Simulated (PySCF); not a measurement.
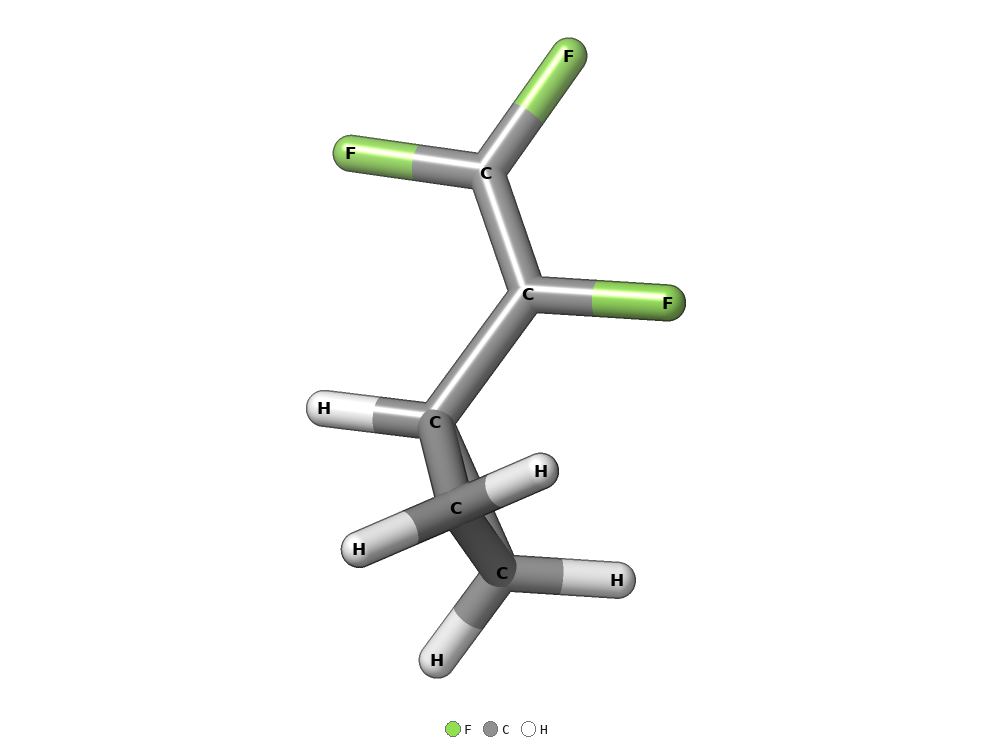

The geometry was computed by an optimisation with GFN2-xTB. No frequency run is at hand to confirm it as a minimum. Method: B3LYP/pcJ-1, gas phase (PySCF 2.14.0).

Computed properties:

The species is C₅H₅F₃ (`FC(F)=C(F)C1CC1`).
- dipole moment: 2.19 D
- HOMO energy (Kohn–Sham orbital): −6.68 eV
- LUMO energy (Kohn–Sham orbital): 0.41 eV
- HOMO–LUMO gap: 7.09 eV

Run time: the B3LYP/pcJ-1 indirect spin-spin coupling run behind this (13 atoms in its input) took 69 s on one thread (processor not recorded).
